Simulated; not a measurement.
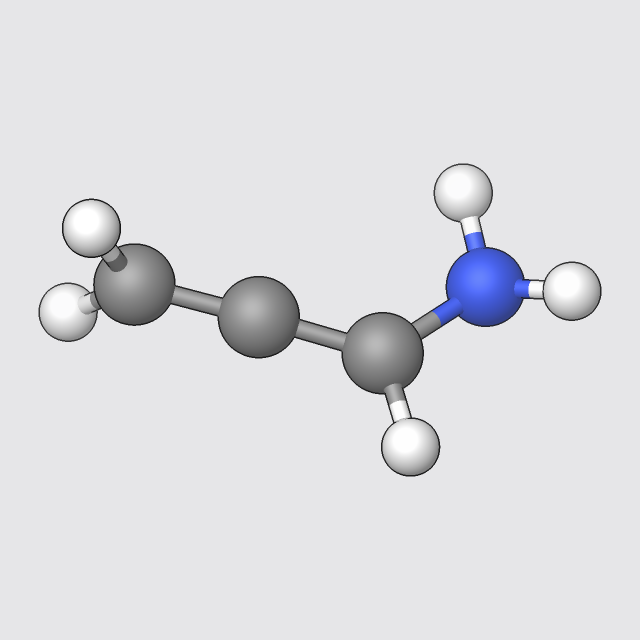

(Drawn from a calculation with the program.)

Rendered structure (ball-and-stick style). Every bond is drawn as one stick, whatever its order. Colours: carbon grey, nitrogen blue, hydrogen white.

### What is the molecular formula?

C₃H₅N, 9 atoms: 3 carbon, 5 hydrogen and 1 nitrogen.

### How many bonds of each kind are drawn?

3 C–H, 2 C–C, 2 N–H, 1 C–N. Sticks follow a distance rule.

The PBE0-D4/def2-TZVP run behind this (9 atoms in its input) took 26 s of wall time on 2 threads of Arm Neoverse V2. The host was shared with other jobs. The program was a development build.
